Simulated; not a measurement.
Saddle-point search, with input and output: SiNH₆ (part 2 of 2)

Continued. System: SiNH₆, multiplicity 4. Method: UKS PBE0-D4/def2-SVP. The run did not end well. The settings of this run were made unusual or wrong on purpose.

Geometry of the input (Å):
```
H  0.1811  -1.2262  1.0441
N  0.6825  -0.1156  0.4785
Si -0.2276  0.5645  -0.7950
H  -0.2447  -1.9650  1.5214
H  0.9154  0.4671  1.2709
H  -1.5291  1.1529  -0.4467
H  0.6366  1.6363  -1.3129
H  -0.4142  -0.5141  -1.7603
```

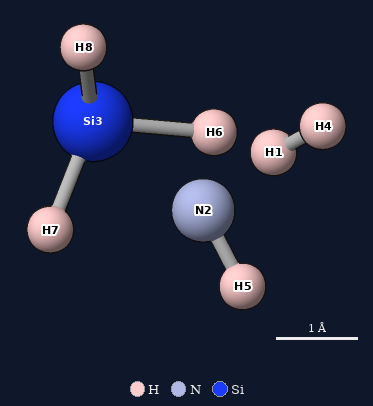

The geometry at step 17 of the log (ball-and-stick view, seen at a tilt; atoms are numbered from 1 in the order of the input).

**Trajectory as extended XYZ, continued**
```
8
Properties=species:S:1:pos:R:3:forces:R:3 step=4 energy=-9448.10783
H     0.1573   -1.2396    1.0414    0.1675   0.6971  -0.3012
N     0.4858   -0.0713    0.5683    0.3550   0.1248   1.5420
Si   -0.2829    0.5947   -0.9452   -1.5638   0.2493  -2.5887
H    -0.1271   -1.9524    1.4969   -0.0945  -0.5732   0.2912
H     1.0523    0.4917    1.3413    0.1677  -0.3727   0.0005
H    -1.5812    1.1508   -0.4277    0.1479  -0.2582   0.4926
H     0.7679    1.6062   -1.2313    0.6715   0.1135   0.3397
H    -0.4722   -0.5802   -1.8437    0.1486   0.0194   0.2240
8
Properties=species:S:1:pos:R:3:forces:R:3 step=5 energy=-9448.62438
H     0.1289   -1.0666    1.0348    0.0849   0.8813  -0.5222
N     0.3948    0.0404    0.5684    1.1439  -1.4493   2.8988
Si   -0.3436    0.6117   -1.0732   -0.6776   1.7422  -1.8365
H    -0.0799   -2.0313    1.4867    0.0734   0.2017  -0.0763
H     1.0807    0.4410    1.3538   -1.1383  -0.2911  -1.4676
H    -1.5826    1.0841   -0.3208    0.0635  -0.3953   0.4090
H     0.8788    1.5402   -1.1592    0.2460  -0.2622   0.1063
H    -0.4771   -0.6197   -1.8905    0.2044  -0.4274   0.4885
8
Properties=species:S:1:pos:R:3:forces:R:3 step=6 energy=-9448.80611
H     0.0784   -1.0109    1.0215    0.0641   0.7116  -0.4666
N     0.3385    0.0863    0.5668    1.6807  -1.5826   2.8545
Si   -0.3796    0.6392   -1.1495   -0.1452   2.1673  -0.8625
H    -0.0326   -2.0092    1.4658    0.0105   0.2477  -0.0782
H     1.0832    0.4143    1.3406   -1.7174  -0.1841  -1.9246
H    -1.5793    1.0280   -0.2340    0.1104  -0.3828   0.0576
H     0.9559    1.4976   -1.1163   -0.2140  -0.4482  -0.1250
H    -0.4644   -0.6455   -1.8950    0.2110  -0.5289   0.5448
8
Properties=species:S:1:pos:R:3:forces:R:3 step=7 energy=-9448.87254
H     0.0433   -1.0797    1.0204   -0.0794   0.7925  -0.4923
N     0.3284    0.0196    0.5774    1.7242   1.1817   0.9488
Si   -0.3771    0.6584   -1.1329   -0.2274   1.6529  -0.8762
H     0.0013   -1.8306    1.3825   -0.2113  -1.9994   0.9952
H     1.0466    0.4043    1.3039   -1.3122  -0.4403  -1.2502
H    -1.5771    1.0047   -0.2043    0.0606  -0.3005   0.1493
H     0.9764    1.4784   -1.1117   -0.1189  -0.4218   0.0995
H    -0.4418   -0.6553   -1.8353    0.1644  -0.4651   0.4259
8
Properties=species:S:1:pos:R:3:forces:R:3 step=8 energy=-9449.04108
H     0.0263   -1.1166    1.0340   -0.0482   0.4015  -0.2827
N     0.3606    0.0753    0.5739    0.3916   0.2095  -0.0894
Si   -0.3907    0.6840   -1.1517   -0.2516   1.2501  -0.8874
H     0.0038   -1.8515    1.3939   -0.1433  -1.2998   0.6597
H     1.0352    0.3992    1.2931   -0.1089   0.1906  -0.0689
H    -1.5758    1.0005   -0.2033    0.0568  -0.2552   0.1090
H     0.9788    1.4705   -1.1083   -0.0845  -0.3307   0.0286
H    -0.4381   -0.6616   -1.8316    0.1880  -0.1660   0.5311
8
Properties=species:S:1:pos:R:3:forces:R:3 step=9 energy=-9449.15845
H     0.0449   -1.1591    1.0301    0.0129  -0.6773   0.3895
N     0.3614    0.1000    0.5113    0.1770  -0.8713   0.6766
Si   -0.4064    0.7826   -1.1978   -0.1605   0.2662  -0.5290
H    -0.0399   -2.0219    1.4889    0.1024   1.2157  -0.6256
H     1.0151    0.4670    1.2300   -0.1090   0.0772  -0.0698
H    -1.5783    0.9946   -0.2001    0.0277  -0.0227   0.0238
H     1.0011    1.4771   -1.1352   -0.0890  -0.0834   0.0024
H    -0.3979   -0.6403   -1.7272    0.0385   0.0956   0.1322
8
Properties=species:S:1:pos:R:3:forces:R:3 step=10 energy=-9449.23397
H     0.0473   -1.1570    1.0307   -0.0238  -0.4525   0.2143
N     0.3591    0.0800    0.5206    0.2681  -0.4019   0.4365
Si   -0.4051    0.7701   -1.1903   -0.1737   0.3682  -0.5671
H    -0.0341   -1.9622    1.4564    0.0312   0.5322  -0.2592
H     1.0112    0.4504    1.2375   -0.0851   0.0751  -0.0281
H    -1.5766    0.9907   -0.1962    0.0275  -0.0379   0.0437
H     0.9976    1.4725   -1.1295   -0.0894  -0.1100   0.0250
H    -0.3994   -0.6446   -1.7291    0.0452   0.0268   0.1349
8
Properties=species:S:1:pos:R:3:forces:R:3 step=11 energy=-9449.25661
H     0.0590   -1.1667    1.0246   -0.0451  -0.0349  -0.0344
N     0.3601    0.0568    0.5167    0.3498   0.0593   0.2863
Si   -0.4090    0.7784   -1.1948   -0.1627   0.2219  -0.5065
H    -0.0420   -1.9196    1.4394   -0.0379  -0.2369   0.1434
H     1.0003    0.4459    1.2336   -0.0532   0.0273   0.0266
H    -1.5730    0.9834   -0.1884    0.0418   0.0001   0.0271
H     0.9954    1.4674   -1.1254   -0.1031  -0.0736   0.0256
H    -0.3908   -0.6458   -1.7057    0.0103   0.0369   0.0319
8
Properties=species:S:1:pos:R:3:forces:R:3 step=12 energy=-9449.26628
H     0.0631   -1.1736    1.0216   -0.0535  -0.1206   0.0389
N     0.3654    0.0550    0.5128    0.3106   0.0106   0.3186
Si   -0.4123    0.7872   -1.2025   -0.1602   0.1243  -0.4570
H    -0.0493   -1.9284    1.4483   -0.0069  -0.0647   0.0429
H     0.9976    0.4528    1.2316   -0.0366   0.0070   0.0476
H    -1.5707    0.9829   -0.1869    0.0610   0.0203   0.0040
H     0.9932    1.4675   -1.1268   -0.1099  -0.0452   0.0130
H    -0.3870   -0.6435   -1.6980   -0.0045   0.0682  -0.0080
8
Properties=species:S:1:pos:R:3:forces:R:3 step=13 energy=-9449.28810
H     0.0720   -1.1909    1.0188   -0.0652  -0.2063   0.1418
N     0.3852    0.0446    0.5093    0.2407  -0.0064   0.3469
Si   -0.4227    0.8045   -1.2282   -0.1835  -0.0480  -0.3417
H    -0.0652   -1.9381    1.4663    0.0369   0.1013  -0.0676
H     0.9898    0.4645    1.2390   -0.0014  -0.0480   0.0922
H    -1.5574    0.9846   -0.1824    0.1257   0.0614  -0.0712
H     0.9785    1.4686   -1.1313   -0.1256   0.0204  -0.0246
H    -0.3802   -0.6379   -1.6916   -0.0276   0.1256  -0.0758
8
Properties=species:S:1:pos:R:3:forces:R:3 step=14 energy=-9449.35085
H     0.0890   -1.2294    1.0360   -0.1128  -0.4167   0.3349
N     0.4406    0.0144    0.5158    0.2817   0.0245   0.5659
Si   -0.4507    0.8368   -1.3038   -0.3773  -0.2479  -0.1432
H    -0.0917   -1.9634    1.5101    0.1271   0.3850  -0.2590
H     0.9702    0.4768    1.2847   -0.0426  -0.2120   0.0231
H    -1.5097    1.0036   -0.1780    0.2637   0.1074  -0.2933
H     0.9240    1.4825   -1.1547   -0.0846   0.1405  -0.0887
H    -0.3716   -0.6214   -1.7101   -0.0551   0.2191  -0.1397
8
Properties=species:S:1:pos:R:3:forces:R:3 step=15 energy=-9449.42013
H     0.1205   -1.3075    1.0983   -0.3030  -0.8595   0.6588
N     0.5682   -0.0628    0.5445    0.6821   0.6981   1.5354
Si   -0.5160    0.9023   -1.4811   -0.9934  -0.6419   0.6874
H    -0.1310   -2.0159    1.6046    0.3094   0.8054  -0.5630
H     0.9243    0.4798    1.4090   -0.4082  -0.8830  -0.9731
H    -1.3958    1.0613   -0.1815    0.3551   0.0332  -0.9389
H     0.7904    1.5237   -1.2187    0.4990   0.4396  -0.1908
H    -0.3606   -0.5810   -1.7751   -0.1410   0.4081  -0.2157
8
Properties=species:S:1:pos:R:3:forces:R:3 step=16 energy=-9449.21980
H     0.1465   -1.2556    1.1692    0.6570   2.0701  -1.6565
N     0.5521   -0.1495    0.6116    0.7028   1.5161  -0.4537
Si   -0.5198    0.8840   -1.4659   -0.5910  -0.1881   0.1895
H    -0.0556   -1.8458    1.5313   -1.2784  -3.7885   2.4206
H     0.8951    0.3133    1.4731    0.1376   0.0149   0.1773
H    -1.4177    1.0740   -0.2274    0.2485  -0.0321  -0.5379
H     0.7919    1.5547   -1.2560    0.1678   0.1316  -0.1062
H    -0.3924   -0.5752   -1.8359   -0.0445   0.2760  -0.0331
8
Properties=species:S:1:pos:R:3:forces:R:3 step=17 energy=-9449.50485
H     0.1289   -1.2907    1.1212   -0.0988  -0.2599   0.0796
N     0.5630   -0.0908    0.5662    0.6446   0.8183   0.9972
Si   -0.5172    0.8964   -1.4762   -0.8701  -0.4908   0.5356
H    -0.1066   -1.9609    1.5809   -0.0390  -0.1796   0.1542
H     0.9148    0.4259    1.4297   -0.2481  -0.5996  -0.6344
H    -1.4029    1.0654   -0.1963    0.3261   0.0104  -0.8137
H     0.7909    1.5337   -1.2308    0.3933   0.3409  -0.1631
H    -0.3709   -0.5791   -1.7947   -0.1080   0.3603  -0.1553
8
Properties=species:S:1:pos:R:3:forces:R:3 step=18 energy=-9449.60613
H     0.1516   -1.2631    1.1550   -0.1050  -0.2668  -0.0146
N     0.5806   -0.1078    0.6173    0.1484   0.1060   0.1447
Si   -0.5270    0.8968   -1.4813   -0.4649  -0.0744   0.0538
H    -0.0835   -1.9602    1.6237   -0.0228  -0.1048   0.1024
H     0.9213    0.3288    1.4911    0.1707   0.0760   0.2136
H    -1.4283    1.0845   -0.2592    0.1964  -0.0308  -0.4035
H     0.7867    1.5757   -1.2822    0.0924   0.0867  -0.1019
H    -0.4015   -0.5548   -1.8644   -0.0153   0.2081   0.0055
8
Properties=species:S:1:pos:R:3:forces:R:3 step=19 energy=-9449.66272
H     0.1576   -1.2812    1.1307   -0.0157  -0.1250   0.2653
N     0.5929   -0.1270    0.7181   -0.0245  -0.0743  -0.1475
Si   -0.5487    0.9108   -1.5070    0.0695   0.2333  -0.4540
H    -0.0606   -1.9780    1.6902    0.0232   0.0611  -0.1454
H     0.9650    0.2723    1.5940    0.1461   0.0076   0.3054
H    -1.4506    1.1064   -0.3375   -0.0618   0.0122   0.1101
H     0.7753    1.6168   -1.3682   -0.1801  -0.1205  -0.0020
H    -0.4310   -0.5203   -1.9203    0.0432   0.0056   0.0681
8
Properties=species:S:1:pos:R:3:forces:R:3 step=20 energy=-9449.69453
H     0.1917   -1.2596    1.2059   -0.0583  -0.0452  -0.1112
N     0.5978   -0.1568    0.7987    0.2008   0.2663   0.2135
Si   -0.5795    0.9411   -1.5674    0.3498   0.2674  -0.6185
H    -0.0421   -2.0053    1.6964   -0.0781  -0.2899   0.1704
H     1.0024    0.1862    1.6964    0.0167  -0.0057  -0.1184
H    -1.4696    1.1362   -0.4143   -0.2389   0.0690   0.3835
H     0.7503    1.6435   -1.4501   -0.2356  -0.1395   0.0443
H    -0.4510   -0.4854   -1.9656    0.0437  -0.1223   0.0362
8
Properties=species:S:1:pos:R:3:forces:R:3 step=21 energy=-9449.72251
H     0.2077   -1.2453    1.2431   -0.0234   0.0287  -0.1382
N     0.6109   -0.1576    0.8592    0.1573  -0.0592   0.6006
Si   -0.6038    0.9693   -1.6284    0.3007   0.1618  -0.4520
H    -0.0430   -2.0714    1.7186    0.0176   0.0292   0.0009
H     1.0439    0.1503    1.7651   -0.1052  -0.0427  -0.3853
H    -1.4818    1.1627   -0.4641   -0.2373   0.0811   0.3425
H     0.7250    1.6554   -1.5007   -0.1330  -0.0514   0.0315
H    -0.4590   -0.4635   -1.9928    0.0234  -0.1476   0.0000
8
Properties=species:S:1:pos:R:3:forces:R:3 step=22 energy=-9449.73881
H     0.2034   -1.2547    1.2497    0.0546   0.0982  -0.0200
N     0.6217   -0.1612    0.9109    0.1058  -0.0327   0.3831
Si   -0.6176    0.9854   -1.6709    0.1017   0.0208  -0.1795
H    -0.0408   -2.0959    1.7215    0.0184   0.0582  -0.0208
H     1.0769    0.1436    1.8055   -0.1509  -0.1503  -0.3056
H    -1.4894    1.1815   -0.4877   -0.1346   0.0602   0.1475
H     0.7064    1.6586   -1.5251    0.0034   0.0362   0.0103
H    -0.4606   -0.4574   -2.0039    0.0015  -0.0908  -0.0150
8
Properties=species:S:1:pos:R:3:forces:R:3 step=23 energy=-9449.74480
H     0.2130   -1.2691    1.2698    0.0221   0.0708  -0.0096
N     0.6313   -0.1725    0.9435    0.0374   0.0173   0.0836
Si   -0.6267    0.9982   -1.7039   -0.0318  -0.0652   0.0134
H    -0.0378   -2.1000    1.7319    0.0074  -0.0148   0.0174
H     1.0925    0.1217    1.8306   -0.0508  -0.0870  -0.0775
H    -1.5028    1.2029   -0.5118   -0.0354   0.0287  -0.0150
H     0.6920    1.6716   -1.5441    0.0616   0.0617  -0.0033
H    -0.4614   -0.4530   -2.0159   -0.0105  -0.0115  -0.0091
8
Properties=species:S:1:pos:R:3:forces:R:3 step=24 energy=-9449.74703
H     0.2153   -1.2752    1.2853    0.0229   0.0583  -0.0217
N     0.6383   -0.1813    0.9678    0.0027   0.0359  -0.0069
Si   -0.6326    1.0061   -1.7240   -0.0261  -0.0537   0.0315
H    -0.0267   -2.1068    1.7460   -0.0110  -0.0526   0.0355
H     1.1045    0.0965    1.8549   -0.0072  -0.0471  -0.0072
H    -1.5174    1.2220   -0.5384   -0.0089   0.0136  -0.0332
H     0.6845    1.6864   -1.5639    0.0351   0.0358  -0.0019
H    -0.4658   -0.4478   -2.0277   -0.0074   0.0098   0.0038
8
Properties=species:S:1:pos:R:3:forces:R:3 step=25 energy=-9449.74805
H     0.2201   -1.2852    1.3020    0.0099   0.0370  -0.0183
N     0.6466   -0.1859    0.9920   -0.0161   0.0087  -0.0148
Si   -0.6383    1.0133   -1.7442   -0.0110  -0.0222   0.0298
H    -0.0194   -2.1172    1.7603   -0.0029  -0.0249   0.0157
H     1.1208    0.0709    1.8808    0.0089  -0.0192   0.0058
H    -1.5361    1.2438   -0.5704    0.0118   0.0010  -0.0354
H     0.6765    1.7032   -1.5844   -0.0011   0.0020   0.0018
H    -0.4703   -0.4430   -2.0361    0.0005   0.0176   0.0154
8
Properties=species:S:1:pos:R:3:forces:R:3 step=26 energy=-9449.74975
H     0.2088   -1.2754    1.2903   -0.0207  -0.0166  -0.0396
N     0.6346   -0.1651    0.9824    0.0156   0.0064   0.0731
Si   -0.6315    0.9987   -1.7325    0.0068   0.0004  -0.0178
H    -0.0162   -2.1113    1.7299    0.0003  -0.0035   0.0061
H     1.1424    0.0534    1.8642    0.0053   0.0155  -0.0418
H    -1.5602    1.2640   -0.5940   -0.0098   0.0036   0.0075
H     0.6764    1.6992   -1.5629   -0.0003   0.0007   0.0035
H    -0.4542   -0.4636   -1.9775    0.0028  -0.0065   0.0090
8
Properties=species:S:1:pos:R:3:forces:R:3 step=27 energy=-9449.75109
H     0.1943   -1.2682    1.2732   -0.0169  -0.0510  -0.0047
N     0.6262   -0.1452    0.9845    0.0670   0.0346   0.1454
Si   -0.6267    0.9855   -1.7255    0.0057  -0.0073  -0.0191
H    -0.0135   -2.1083    1.6990    0.0005   0.0260  -0.0158
H     1.1700    0.0390    1.8557   -0.0507  -0.0065  -0.1200
H    -1.5852    1.2854   -0.6198    0.0030  -0.0050   0.0034
H     0.6749    1.6958   -1.5461   -0.0058  -0.0024   0.0020
H    -0.4400   -0.4840   -1.9211   -0.0028   0.0117   0.0087
8
Properties=species:S:1:pos:R:3:forces:R:3 step=28 energy=-9449.75185
H     0.1929   -1.2618    1.2615   -0.0209  -0.0361   0.0110
N     0.6223   -0.1335    0.9903    0.0123   0.0141   0.0351
Si   -0.6240    0.9769   -1.7209    0.0119  -0.0009  -0.0195
H    -0.0202   -2.1078    1.6749    0.0106   0.0288  -0.0191
H     1.1849    0.0353    1.8491   -0.0025  -0.0028  -0.0193
H    -1.5964    1.2929   -0.6330   -0.0062   0.0038   0.0155
H     0.6740    1.6930   -1.5373   -0.0072  -0.0024  -0.0004
H    -0.4336   -0.4950   -1.8846    0.0018  -0.0046  -0.0034
8
Properties=species:S:1:pos:R:3:forces:R:3 step=29 energy=-9449.75216
H     0.1874   -1.2470    1.2564    0.0066   0.0024   0.0117
N     0.6166   -0.1224    1.0101    0.0028   0.0095   0.0050
Si   -0.6260    0.9734   -1.7229   -0.0089  -0.0022   0.0094
H    -0.0186   -2.1091    1.6567   -0.0007   0.0049  -0.0073
H     1.1948    0.0285    1.8614   -0.0086  -0.0154  -0.0096
H    -1.5912    1.2878   -0.6262    0.0057  -0.0025  -0.0096
H     0.6733    1.6874   -1.5448    0.0021   0.0022  -0.0021
H    -0.4362   -0.4987   -1.8907    0.0010   0.0010   0.0024
8
Properties=species:S:1:pos:R:3:forces:R:3 step=30 energy=-9449.75239
H     0.1863   -1.2376    1.2533   -0.0030   0.0007  -0.0019
N     0.6190   -0.1127    1.0177    0.0024  -0.0067   0.0123
Si   -0.6270    0.9682   -1.7204    0.0099  -0.0009  -0.0125
H    -0.0261   -2.1062    1.6383    0.0028   0.0094  -0.0050
H     1.2033    0.0206    1.8676   -0.0022  -0.0026  -0.0067
H    -1.5931    1.2850   -0.6273   -0.0082   0.0034   0.0101
H     0.6708    1.6868   -1.5477   -0.0041  -0.0007  -0.0001
H    -0.4334   -0.5040   -1.8816    0.0023  -0.0027   0.0037
```

**Outcome**

```csv
quantity,value
outcome,not converged
hardware,"2 threads of Arm Neoverse V1, 23 GiB of memory available, shared host"
wall time,91 s (CPU time 2.9 min)
peak memory,0.41 GiB
```

The input was spoiled on purpose: wrong multiplicity. The run did not converge: “the saddle search did not converge after 30 steps: max|allowed force component| = 1.25e-2 eV/Å (threshold 5.0e-2). At the last step the curvature along the mode is -8.154 eV/Å² (extrapolated from the last rotation, not read by a force call), negative; but by what was read across the mode the geometry is too far from a stationary point (`saddle.f_tol`), with an estimated 0.084 Å left to move …” Its last values aren't those of a finished run.
